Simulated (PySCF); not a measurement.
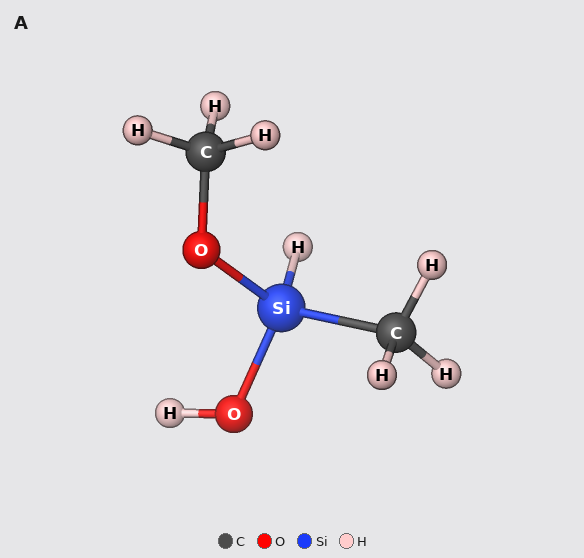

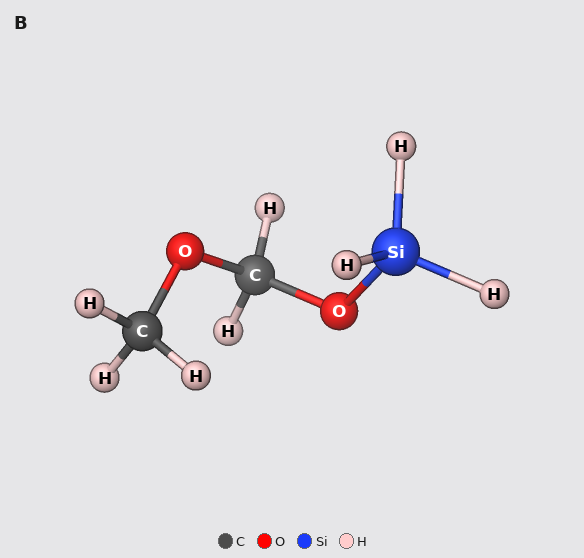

2 stationary structures of one formula. Geometries: PBE0-D3(BJ)/def2-SVP. Electronic energies: PBE/pcSseg-2 (PySCF 2.14.0), without zero-point energy. No frequency run is at hand to confirm each as a minimum. Each is one conformer, not always the lowest.

Are they conformers, stereoisomers or constitutional isomers?

They are constitutional isomers of C2H8O2Si: A `CO[Si@@H](C)O`, B `COCO[SiH3]`.

Which is lowest in energy, and by how much?

A is lowest; B lies 2.466 eV above it.

Of two timed runs behind this (PBE/pcSseg-2 NMR shielding; inputs of 13 atoms), the shorter took 48 s of wall time and the longer 53 s, on one thread of Arm Neoverse V1 or Arm Neoverse V2. The hosts were shared, so the times are rough.
